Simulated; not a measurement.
System: CH7BN2.

Input

```
crystal:
  periodic: [false, false, false]
  atoms:
    - {symbol: B, position_ang: [0.432261, -1.097707, 0.264438]}
    - {symbol: N, position_ang: [-0.248144, 0.294794, 0.481919]}
    - {symbol: C, position_ang: [-1.004768, 0.888724, -0.614118]}
    - {symbol: N, position_ang: [1.726528, -0.697562, 0.343700]}
    - {symbol: H, position_ang: [1.007396, 0.443380, 0.535339]}
    - {symbol: H, position_ang: [-0.171837, -2.113929, 0.083056]}
    - {symbol: H, position_ang: [-0.736565, 0.394439, 1.365063]}
    - {symbol: H, position_ang: [-1.933353, 0.345361, -0.810288]}
    - {symbol: H, position_ang: [-1.246325, 1.931605, -0.399536]}
    - {symbol: H, position_ang: [-0.393251, 0.857480, -1.517421]}
    - {symbol: H, position_ang: [2.568057, -1.246586, 0.267848]}
basis:
  gaussian: {orbitals: def2-TZVPP}
hamiltonian: {xc: pbe0, dispersion: d4}
output: {orbitals: {seedname: orbitals}}
```

Command:

```sh
dft run in.yaml --threads 4 --pin off --events-out ev --progress --plain --max-ram 9574MiB
```

A transition-state structure; geometry: PBE0-D4/def2-TZVP.

These are results of RKS PBE0-D4/def2-TZVPP, not measurements.

Question: Predict the electron density and electron localisation function between the atoms.

Answer: B–N (1.36 Å): ρ at the midpoint is about 2.2 e/Å³; the ELF peaks at about 0.90 between the atoms: a short, strongly polar bond.
N–H (1.01 Å): ρ is about 2.9 e/Å³ halfway; the ELF climbs to about 1 towards the hydrogen, as it does in any bond to H: a covalent bond by its length.
B–N (1.57 Å): ρ at the midpoint is about 1.4 e/Å³; the ELF peaks at about 0.95 between the atoms: a polar covalent bond.
B–H (1.20 Å): the density is about 1.2 e/Å³ at the midpoint; the ELF climbs to about 1 towards the hydrogen: a covalent bond by its length.

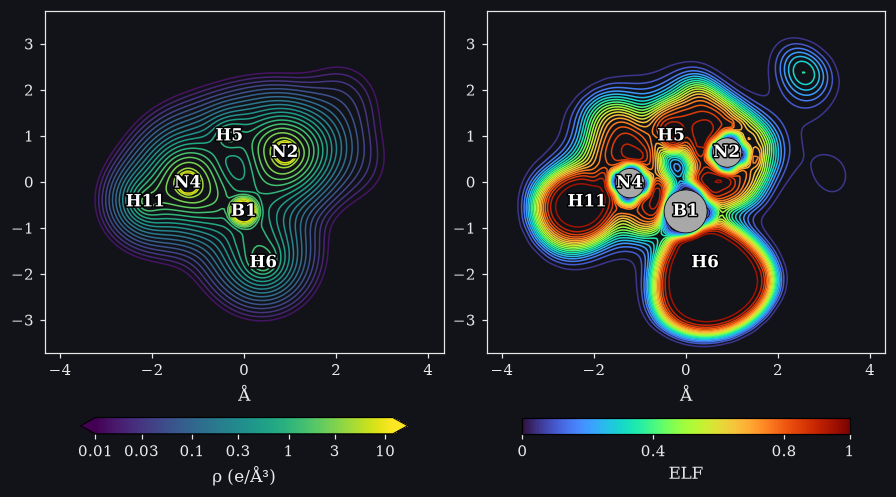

Computed electron density and electron localisation function on the plane of atoms N2, B1 and N4, in this order. Grey discs cover the atomic cores in the ELF map. 

Cost: the PBE0-D4/def2-TZVPP run behind this (11 atoms in its input) took 1.6 s (wall time) on 4 threads of Arm Neoverse V1. The host was shared, and the program was a development build.
